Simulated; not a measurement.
**Be3GaSb3: one candidate of a structure search**

The task: take a trial cell of Be3GaSb3 to zero force and stress.

Computed with an electronic-structure code (DFT PBE, scalar-relativistic, plane waves, PAW, unless a step's input says otherwise).

## Step 1: Starting point

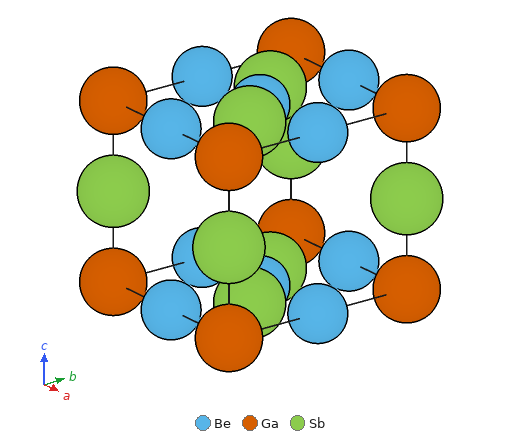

Start, viewed slightly off an axis; beryllium blue, gallium orange, antimony green. Atoms on the faces are drawn again on the opposite ones.

Coordinates:

```cif
data_structure
_symmetry_space_group_name_H-M 'P6/mmm'
_symmetry_Int_Tables_number 191
_cell_length_a 6.1510
_cell_length_b 6.1510
_cell_length_c 3.8516
_cell_angle_alpha 90.000
_cell_angle_beta 90.000
_cell_angle_gamma 120.000
_cell_volume 126.20
loop_
_atom_site_label
_atom_site_type_symbol
_atom_site_symmetry_multiplicity
_atom_site_Wyckoff_symbol
_atom_site_fract_x
_atom_site_fract_y
_atom_site_fract_z
_atom_site_occupancy
Be1 Be 3 f 0.50000 0.00000 0.00000 1
Ga1 Ga 1 a 0.00000 0.00000 0.00000 1
Sb1 Sb 2 c 0.33333 0.66667 0.00000 1
Sb2 Sb 1 b 0.00000 0.00000 0.50000 1
```

Recipe of the guess: random cell by space group and Wyckoff sites (P6/mmm, No. 191). The dimensions are guesses.

## Step 2: Probe: one point on a coarse mesh

File input.yaml:

```yaml
crystal:
  lattice:
    - [6.15103915, 0.0, 0.0]
    - [-3.07551958, 5.32695616, 0.0]
    - [0.0, 0.0, 3.85158745]
  atoms:
    - { symbol: Be, position: [0.5, 0.0, 0.0] }
    - { symbol: Be, position: [0.0, 0.5, 0.0] }
    - { symbol: Be, position: [0.5, 0.5, 0.0] }
    - { symbol: Ga, position: [0.0, 0.0, 0.0] }
    - { symbol: Sb, position: [0.33333333, 0.66666667, 0.0] }
    - { symbol: Sb, position: [0.66666667, 0.33333333, 0.0] }
    - { symbol: Sb, position: [0.0, 0.0, 0.5] }
basis:
  ecutwfc: 420
kpoints:
  mp_grid: { grid: [3, 3, 4] }
hamiltonian:
  xc: pbe
scf:
  occupations: { method: gaussian, width: 0.1 }
  lower_state_search: "off"
output:
  forces: true
  stress: true
  eigenvalues: true
```

Run with:

```sh
> dft run input.yaml --threads 1 --pin off --max-ram 2048MiB --backend cpu --events-out ev --progress --plain --runs-dir out
```

Log, shortened:

```text
Warning: RAYON_NUM_THREADS=1 ignored (pool sized by the plan → 1); use --threads N
[...]
Pseudopotentials: kind: paw
Pseudopotential: Be, paw, valence charge 2, recommended cutoff 420 eV (normal), Be.paw
Pseudopotential: Ga, paw, valence charge 13, recommended cutoff 420 eV (normal), Ga.paw
Pseudopotential: Sb, paw, valence charge 15, recommended cutoff 420 eV (normal), Sb.paw
Functional definition: PBE
[...]
Crystal: 7 atoms, lattice volume = 126.202 Å³
Basis set: ecut = 420 eV, 2467 PW (Γ), exchange–correlation on 90×90×54 points (8 copies of the dense FFT grid, shifted against one another)
Bands: 39, of which v1, the nominal top of the filled ones, is band 32 counted from 1 (31 counted from 0)
[...]
Free energy (F): -23488.062806 eV
[...]
E sigma→0 (E₀):  -23488.054952 eV
Entropy (-TS):   -0.015708 eV (-2.244 meV/atom)
Fermi energy:    9.992999 eV
[...]
--- Forces (eV/Å), atoms counted from 1 ---
  atom   1  Be    -0.00000000    -0.00000000    -0.00000000
  atom   2  Be     0.00000000     0.00000000     0.00000000
  atom   3  Be     0.00000000     0.00000000     0.00000000
  atom   4  Ga     0.00000000     0.00000000     0.00000000
  atom   5  Sb     0.00000000    -0.00000000     0.00000000
  atom   6  Sb    -0.00000000     0.00000000    -0.00000000
  atom   7  Sb    -0.00000000    -0.00000000     0.00000000
[...]
--- Stress (GPa, compression-positive) ---
       86.471547       0.000000       0.000000
        0.000000      86.471547      -0.000000
        0.000000      -0.000000      81.978165
  P = ⅓ Tr σ = 84.9738 GPa (849.738 kbar)
--- Band table (eV; the first three rows and the last of 9) ---
[...]
```

Run time: 2.6 s. Hardware: 1 thread of Intel Xeon Platinum 8488C (Sapphire Rapids), shared host; peak memory 0.46 GiB.

From the probe: pressure 85.0 GPa, largest force 0.00 eV/Å, gap on this mesh none (metal). A cheap, loose relaxation comes first.

(Part 1 of 4 ends here.)
